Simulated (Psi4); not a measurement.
H$_{2}$SO$_{4}$: single-point calculation

H$_{2}$SO$_{4}$, SMILES O=S(=O)(O)O, computed with B3LYP/cc-pVDZ, RKS (Psi4 1.11).

The geometry comes from this level: PBE0-D4/def2-TZVP.

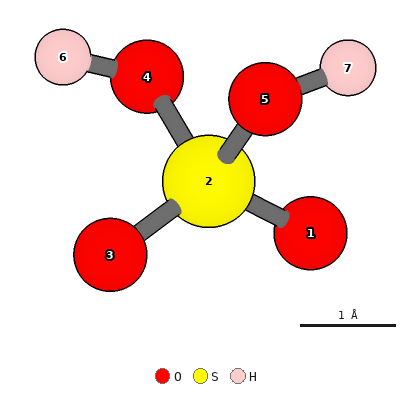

The input geometry (ball-and-stick view, seen at a tilt; atoms are numbered from 1 in the order of the input).

## The input (job.py)
```python
import psi4

psi4.set_memory(2200000000)
psi4.set_num_threads(1)
psi4.core.set_output_file('output.dat', False)

with open('h2o4s.xyz') as f:
    atoms = ''.join(f.readlines()[2:])
molecule = psi4.geometry('0 1\n' + atoms + 'symmetry c1\nno_reorient\nno_com')

psi4.set_options({
    'puream': True,
    'e_convergence': 1e-09,
    'd_convergence': 1e-08,
    'scf_type': 'pk',
    'dft_radial_points': 99,
    'dft_spherical_points': 590,
})

E, wfn = psi4.energy('b3lyp/cc-pVDZ', return_wfn=True)
psi4.oeprop(wfn, 'LOWDIN_CHARGES', 'DIPOLE', 'WIBERG_LOWDIN_INDICES')
print(f'b3lyp/cc-pVDZ energy: {E:.10f} Eh')
```

## File h2o4s.xyz
```
7
H2O4S
O     -0.977140    -0.371350    -1.312510
S     -0.435020    -0.127290    -0.027420
O     -1.167740    -0.256280     1.177330
O      0.179190     1.327270    -0.092530
O      0.851910    -1.025550     0.157520
H      0.309320     1.652230     0.809120
H      1.239490    -1.199010    -0.711500
```

Run as:
```bash
python job.py
```

## What the program printed
```
=> Loading Basis Set <=

    Name: CC-PVDZ
    Role: ORBITAL
    Keyword: BASIS

         ---------------------------------------------------------
                                   SCF
                              RKS Reference
                        1 Threads,   2098 MiB Core
         ---------------------------------------------------------

  ==> Geometry <==

    Molecular point group: c1
    Full point group: C1

    Geometry (in Angstrom), charge = 0, multiplicity = 1:

       Center              X                  Y                   Z               Mass
    ------------   -----------------  -----------------  -----------------  -----------------
         O           -0.977140000000    -0.371350000000    -1.312510000000    15.994914619570
         S           -0.435020000000    -0.127290000000    -0.027420000000    31.972071174400
         O           -1.167740000000    -0.256280000000     1.177330000000    15.994914619570
         O            0.179190000000     1.327270000000    -0.092530000000    15.994914619570
         O            0.851910000000    -1.025550000000     0.157520000000    15.994914619570
         H            0.309320000000     1.652230000000     0.809120000000     1.007825032230
         H            1.239490000000    -1.199010000000    -0.711500000000     1.007825032230

  Running in c1 symmetry.

  Rotational constants: A =      0.16199  B =      0.15552  C =      0.15298 [cm^-1]
  Rotational constants: A =   4856.41588  B =   4662.36340  C =   4586.23633 [MHz]
  Nuclear repulsion =  290.956747901637414

  Charge       = 0
  Multiplicity = 1
  Electrons    = 50
  Nalpha       = 25
  Nbeta        = 25

  ==> Algorithm <==

  SCF Algorithm Type is PK.
  DIIS enabled.
  MOM disabled.
  Fractional occupation disabled.
  Guess Type is SAD.
  Energy threshold   = 1.00e-09
  Density threshold  = 1.00e-08
  Integral threshold = 1.00e-12

  ==> Primary Basis <==

  Basis Set: CC-PVDZ
    Blend: CC-PVDZ
    Number of shells: 38
    Number of basis functions: 84
    Number of Cartesian functions: 89
    Spherical Harmonics?: true
    Max angular momentum: 2

  ==> DFT Potential <==

   => LibXC <=

    Version 7.1.2

   => Composite Functional: B3LYP <=

    B3LYP Hyb-GGA Exchange-Correlation Functional

    Deriv               =              1
    GGA                 =           TRUE
    Meta                =          FALSE

    Exchange Hybrid     =           TRUE
    MP2 Hybrid          =          FALSE

   => Exchange Functionals <=

    0.0800   Slater exchange
    0.7200         Becke 88

   => Exact (HF) Exchange <=

    0.2000               HF

   => Correlation Functionals <=

    0.1900   Vosko, Wilk & Nusair (VWN5_RPA)
    0.8100   Lee, Yang & Parr

   => LibXC Density Thresholds  <==

    XC_HYB_GGA_XC_B3LYP:  1.00E-15

   => Molecular Quadrature <=

    Radial Scheme          =       TREUTLER
    Pruning Scheme         =           NONE
    Nuclear Scheme         =       TREUTLER

    Blocking Scheme        =         OCTREE
    BS radius alpha        =              1
    Pruning alpha          =              1
    Radial Points          =             99
    Spherical Points       =            590
    Total Points           =         385655
    Total Blocks           =           2794
    Max Points             =            256
    Max Functions          =             84
    Weights Tolerance      =       1.00E-15

  ==> Integral Setup <==

  Using in-core PK algorithm.
   Calculation information:
      Number of atoms:                   7
      Number of AO shells:              38
      Number of primitives:            148
      Number of atomic orbitals:        89
      Number of basis functions:        84

      Integral cutoff                 1.00e-12
      Number of threads:                 1

  Performing in-core PK
  Using 12748470 doubles for integral storage.
  We computed 272400 shell quartets total.
  Whereas there are 274911 unique shell quartets.

  ==> DiskJK: Disk-Based J/K Matrices <==

    J tasked:                  Yes
    K tasked:                  Yes
    wK tasked:                  No
    Memory [MiB]:              750
    Schwarz Cutoff:          1E-12

  Cached 100.0% of DFT collocation blocks in 0.804 [GiB].

  Minimum eigenvalue in the overlap matrix is 8.6786370654E-03.
  Reciprocal condition number of the overlap matrix is 2.1838184706E-03.
    Using symmetric orthogonalization.

  ==> Pre-Iterations <==

  SCF Guess: Superposition of Atomic Densities via on-the-fly atomic UHF (no occupation information).

   -------------------------
    Irrep   Nso     Nmo
   -------------------------
     A         84      84
   -------------------------
    Total      84      84
   -------------------------

  ==> Iterations <==

                        Total Energy        Delta E     RMS |[F,P]|

   @RKS iter SAD:  -700.60543344430027   -7.00605e+02   0.00000e+00
   @RKS iter   1:  -699.80454309219431    8.00890e-01   1.28394e-02 ADIIS/DIIS
   @RKS iter   2:  -699.25354700797413    5.50996e-01   1.93842e-02 ADIIS/DIIS
   @RKS iter   3:  -700.20380349534230   -9.50256e-01   2.39476e-03 ADIIS/DIIS
   @RKS iter   4:  -700.21710985456639   -1.33064e-02   8.76325e-04 ADIIS/DIIS
   @RKS iter   5:  -700.21892074749644   -1.81089e-03   2.15049e-04 ADIIS/DIIS
   @RKS iter   6:  -700.21905763641280   -1.36889e-04   1.73142e-05 DIIS
   @RKS iter   7:  -700.21905849001519   -8.53602e-07   1.78107e-06 DIIS
   @RKS iter   8:  -700.21905849780387   -7.78869e-09   2.94405e-07 DIIS
   @RKS iter   9:  -700.21905849802283   -2.18961e-10   8.10846e-08 DIIS
   @RKS iter  10:  -700.21905849802909   -6.25278e-12   6.76446e-08 DIIS
   @RKS iter  11:  -700.21905849804114   -1.20508e-11   6.06046e-09 DIIS
  Energy and wave function converged.

  ==> Post-Iterations <==

   Electrons on quadrature grid:
      Ntotal   =   50.0000004463 ; deviation = 4.463e-07

    Orbital Energies [Eh]
    ---------------------

    Doubly Occupied:

       1A    -89.170861     2A    -19.215469     3A    -19.215451
       4A    -19.153923     5A    -19.153918     6A     -8.200789
       7A     -6.164573     8A     -6.163949     9A     -6.162941
      10A     -1.218399    11A     -1.090247    12A     -1.066989
      13A     -1.053620    14A     -0.700989    15A     -0.634578
      16A     -0.531829    17A     -0.517263    18A     -0.488118
      19A     -0.442809    20A     -0.419875    21A     -0.387640
      22A     -0.377212    23A     -0.338798    24A     -0.338005
      25A     -0.323762

    Virtual:

      26A      0.012025    27A      0.043834    28A      0.106513
      29A      0.107704    30A      0.122002    31A      0.172288
      32A      0.438124    33A      0.442063    34A      0.474239
      35A      0.478026    36A      0.522060    37A      0.562331
      38A      0.570609    39A      0.627454    40A      0.771333
      41A      0.789539    42A      0.817810    43A      0.837986
      44A      0.868877    45A      0.966069    46A      0.972663
      47A      0.978020    48A      1.021345    49A      1.040448
      50A      1.070778    51A      1.133360    52A      1.182777
      53A      1.207742    54A      1.261249    55A      1.279446
      56A      1.342362    57A      1.415693    58A      1.432957
      59A      1.718121    60A      1.793887    61A      2.029183
      62A      2.037513    63A      2.044084    64A      2.180191
      65A      2.488466    66A      2.564980    67A      2.565899
      68A      2.568520    69A      2.580904    70A      2.616364
      71A      2.668600    72A      2.749470    73A      2.778720
      74A      2.831740    75A      2.836835    76A      2.930480
      77A      2.939010    78A      2.994153    79A      3.095852
      80A      3.106028    81A      3.304090    82A      3.359136
      83A      3.567156    84A      3.582028

    Final Occupation by Irrep:
              A
    DOCC [    25 ]
    NA   [    25 ]
    NB   [    25 ]

  @RKS Final Energy:  -700.21905849804114

   => Energetics <=

    Nuclear Repulsion Energy =            290.9567479016374136
    One-Electron Energy =               -1542.0516236847306573
    Two-Electron Energy =                 600.1775914317416891
    DFT Exchange-Correlation Energy =     -49.3017741466895174
    Empirical Dispersion Energy =           0.0000000000000000
    VV10 Nonlocal Energy =                  0.0000000000000000
    Total Energy =                       -700.2190584980411359

Computation Completed

Properties will be evaluated at   0.000000,   0.000000,   0.000000 [a0]

Properties computed using the SCF density matrix

 Multipole Moments:

 ------------------------------------------------------------------------------------
     Multipole            Electronic (a.u.)      Nuclear  (a.u.)        Total (a.u.)
 ------------------------------------------------------------------------------------

 L = 1.  Multiply by 2.5417464519 to convert [e a0] to [Debye]
 Dipole X            :         28.2442529          -27.0641851            1.1800677
 Dipole Y            :          8.2646120           -7.9192753            0.3453367
 Dipole Z            :          1.7800630           -1.7057046            0.0743584
 Magnitude           :                                                    1.2318062

 ------------------------------------------------------------------------------------

	total time  =         21 seconds =       0.35 minutes

Properties will be evaluated at   0.000000,   0.000000,   0.000000 [a0]
OEProp: No title given, name of density matrix used for the following properties is 'SCF density'

 Multipole Moments:

 ------------------------------------------------------------------------------------
     Multipole            Electronic (a.u.)      Nuclear  (a.u.)        Total (a.u.)
 ------------------------------------------------------------------------------------

 L = 1.  Multiply by 2.5417464519 to convert [e a0] to [Debye]
 Dipole X            :         28.2442529          -27.0641851            1.1800677
 Dipole Y            :          8.2646120           -7.9192753            0.3453367
 Dipole Z            :          1.7800630           -1.7057046            0.0743584
 Magnitude           :                                                    1.2318062

 ------------------------------------------------------------------------------------
  Lowdin Charges: (a.u.)
   Center  Symbol    Alpha    Beta     Spin     Total
       1     O     4.17933  4.17933  0.00000 -0.35866
       2     S     7.57883  7.57883  0.00000  0.84234
       3     O     4.17933  4.17933  0.00000 -0.35866
       4     O     4.06208  4.06208  0.00000 -0.12415
       5     O     4.06208  4.06208  0.00000 -0.12415
       6     H     0.46918  0.46918  0.00000  0.06164
       7     H     0.46918  0.46918  0.00000  0.06164

  Total alpha = 25.00000, Total beta = 25.00000, Total charge =  0.00000

  Wiberg Bond Indices using Orthogonal Lowdin Orbitals:

  Irrep: 1 Size: 7 x 7

                 1                   2                   3                   4                   5

    1     0.00000000000000     2.15454800154713     0.11217766398712     0.08090735680947     0.09735327814987
    2     2.15454800154713     0.00000000000000     2.15453039054688     1.25313270093294     1.25311923598090
    3     0.11217766398712     2.15453039054688     0.00000000000000     0.09735338204002     0.08090744969533
    4     0.08090735680947     1.25313270093294     0.09735338204002     0.00000000000000     0.06690400161661
    5     0.09735327814987     1.25311923598090     0.08090744969533     0.06690400161661     0.00000000000000
    6     0.01937284776670     0.07146309626870     0.02283015615148     1.14695764660625     0.00878630518879
    7     0.02282975983037     0.07146269987109     0.01937279767983     0.00878624731239     1.14696228707144

                 6                   7

    1     0.01937284776670     0.02282975983037
    2     0.07146309626870     0.07146269987109
    3     0.02283015615148     0.01937279767983
    4     1.14695764660625     0.00878624731239
    5     0.00878630518879     1.14696228707144
    6     0.00000000000000     0.00049755621712
    7     0.00049755621712     0.00000000000000

  Atomic Valences:

 #  #
 Irrep: 1
      1:    2.487188908090658
      2:    6.958256125147634
      3:    2.487171840100644
      4:    2.654041335317676
      5:    2.654032557702937
      6:    1.269907608199040
      7:    1.269911347982239
```

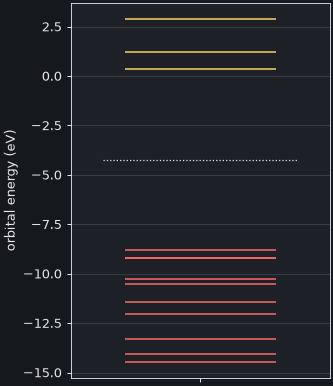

Orbital energies near the frontier; the dotted line parts filled from empty levels, and levels within 0.02 eV of each other stand side by side. Highest filled −8.81 eV, lowest empty 0.33 eV, 9.14 eV apart.

## Summary

- outcome: converged
- total energy: −700.219058 hartree
- basis functions: 84
- HOMO: −8.81 eV
- LUMO: 0.33 eV
- dipole moment: 3.13 D
- hardware: 1 thread of Intel Xeon @ 2.50GHz (Skylake/Cascade Lake), 12 GiB of memory available, shared host
- wall time: 23 s
- peak memory: 1.2 GiB
